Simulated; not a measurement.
## Frequency calculation of C$_{2}$F$_{3}$Si

- system: C$_{2}$F$_{3}$Si, multiplicity 2
- method: HF/STO-3G, UHF

The geometry was optimised with HF/STO-3G. Figures and captions count atoms from 1; the log counts them from 0 in places.

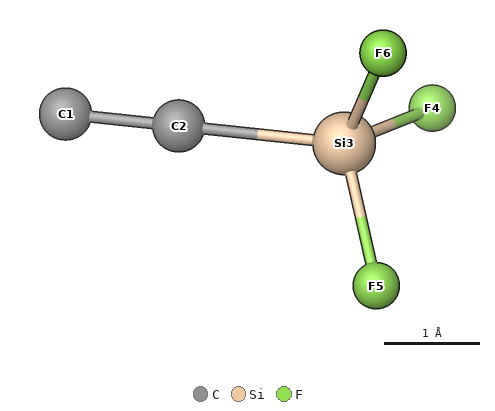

Fig. 1: The input geometry (ball-and-stick view, seen at an oblique angle; atoms are numbered from 1 in the order of the input). Bond lengths as drawn: C–C 1.23 Å, C–Si 1.80 Å and F–Si 1.59 Å.

**Results in brief**

- outcome: converged
- total energy: −654.452445 hartree
- basis functions: 34
- largest force: 0.000 eV/Å
- ⟨S²⟩: 1.391
- zero-point energy: 0.017581 hartree
- dipole moment: 1.15 D
- wavenumbers, lowest and highest: 141 and 1900 cm⁻¹
- hardware: 1 thread of AMD EPYC (Zen 5), 16 GiB of memory available, shared host
- wall time: 12 s
- peak memory: 0.12 GiB

**Notes**

⟨S²⟩ is 1.39 against 0.75 for a pure state: the solution is spin-contaminated.

**Input**
```yaml
basis:
  gaussian:
    orbitals: STO-3G
crystal:
  periodic: [false, false, false]
  atoms:
    - symbol: C
      position_ang: [-0.335013, -2.394306, 0.713225]
    - symbol: C
      position_ang: [-0.167554, -1.227107, 0.360210]
    - symbol: Si
      position_ang: [0.077270, 0.479077, -0.155821]
    - symbol: F
      position_ang: [-1.021624, 0.923301, -1.219804]
    - symbol: F
      position_ang: [1.507900, 0.679193, -0.826800]
    - symbol: F
      position_ang: [-0.018980, 1.475842, 1.082790]
magnetization:
  spin_polarized: true
  initial_magnetization: 1
hamiltonian:
  xc: hf
phonons:
  temperatures: {t_min: 298.15, t_max: 298.15, t_step: 1}
```

Run as:
```bash
dft run in.yaml --threads 1 --pin off --max-ram 3480MiB --events-out events.jsonl --progress --plain --runs-dir runs
```

**The program's output**
```
Functional definition: HF
  name "HF"
  exchange = exact_x
  correlation = 0
495 factors; integrals over basis functions are off by at most 7.8e-6 eV
mean field evaluation 1: about -17802.4886 eV, gradient 2.4e1 eV
mean field evaluation 2: about -17802.5431 eV, gradient 2.4e1 eV
mean field evaluation 4: about -17807.0758 eV, gradient 2.3e0 eV
mean field evaluation 8: about -17807.1506 eV, gradient 1.7e-1 eV
mean field evaluation 16: about -17807.1518 eV, gradient 7.5e-3 eV
mean field evaluation 32: about -17808.5583 eV, gradient 1.2e-4 eV
mean field evaluation 64: about -17807.0632 eV, gradient 9.7e-1 eV
mean field evaluation 96: about -17795.8842 eV, gradient 2.2e1 eV
mean field -17808.55825698 eV, -654.4524448697 hartree, gradient 1.8e-5 eV, S^2 1.390986; 3 other end points of the search recorded, 0 dependent functions left out
the calculation of the forces begins
reference -17808.55825698 eV, -654.4524448697 hartree; 27, 26 occupied and 7, 8 virtual orbitals, 495 factors
these checks for a lower state are left out or cut short: stability, starts, cluster_reference, orbital_swaps, neighbouring_geometries, increment
495 factors; integrals over basis functions are off by at most 7.8e-6 eV
mean field -17808.55825106 eV, -654.4524446523 hartree, gradient 3.4e-6 eV, S^2 1.389494; 0 other end points of the search recorded, 0 dependent functions left out
[... from here on the field's lines of each further geometry are left out, up to the last ...]
the calculation of the forces begins
reference -17808.55817385 eV, -654.4524418147 hartree; 27, 26 occupied and 7, 8 virtual orbitals, 495 factors
these checks for a lower state are left out or cut short: stability, starts, cluster_reference, orbital_swaps, neighbouring_geometries, increment
495 factors; integrals over basis functions are off by at most 7.8e-6 eV
mean field -17808.55817348 eV, -654.4524418011 hartree, gradient 3.4e-6 eV, S^2 1.390983; 0 other end points of the search recorded, 0 dependent functions left out
the calculation of the forces begins
reference -17808.55817348 eV, -654.4524418011 hartree; 27, 26 occupied and 7, 8 virtual orbitals, 495 factors
Total energy: -17808.55825698 eV, -654.4524448697 hartree
Atom 0 at    -0.335013    -2.394306     0.713225 Å, force    -0.000006     0.000057    -0.000017 eV/Å
Atom 1 at    -0.167554    -1.227107     0.360210 Å, force     0.000010    -0.000088     0.000028 eV/Å
Atom 2 at     0.077270     0.479077    -0.155821 Å, force    -0.000021     0.000060    -0.000035 eV/Å
Atom 3 at    -1.021624     0.923301    -1.219804 Å, force     0.000007    -0.000015     0.000015 eV/Å
Atom 4 at     1.507900     0.679193    -0.826800 Å, force     0.000005    -0.000003     0.000008 eV/Å
Atom 5 at    -0.018980     1.475842     1.082790 Å, force     0.000006    -0.000011     0.000001 eV/Å
Dipole moment:    -0.032485    -0.226410     0.068478 e Å
Vibrations: 140.53 140.55 296.20 296.21 361.32 418.26 418.27 662.77 926.59 1078.44 1078.44 1899.71 cm⁻¹, zero-point energy 0.478412 eV
```

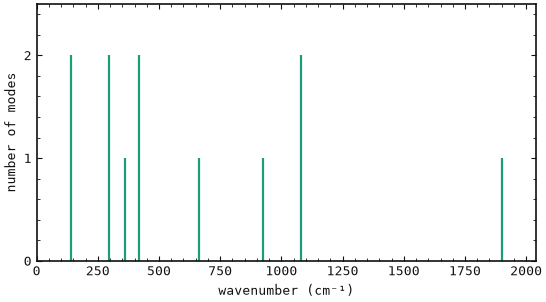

Fig. 2: Harmonic vibrational wavenumbers from the force constants; neighbouring modes closer than 8 cm⁻¹ are counted in one stick. 12 modes from 141 to 1900 cm⁻¹, none imaginary.

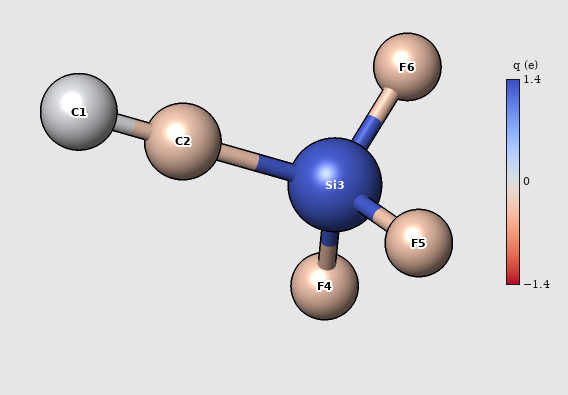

Fig. 3: Mulliken charges, as the colour of each atom (ball-and-stick view, seen at an oblique angle; atoms are numbered from 1 in the order of the input; Mulliken charges depend strongly on the basis). By element: C −0.31 to +0.02, Si +1.30 and F −0.34 e.
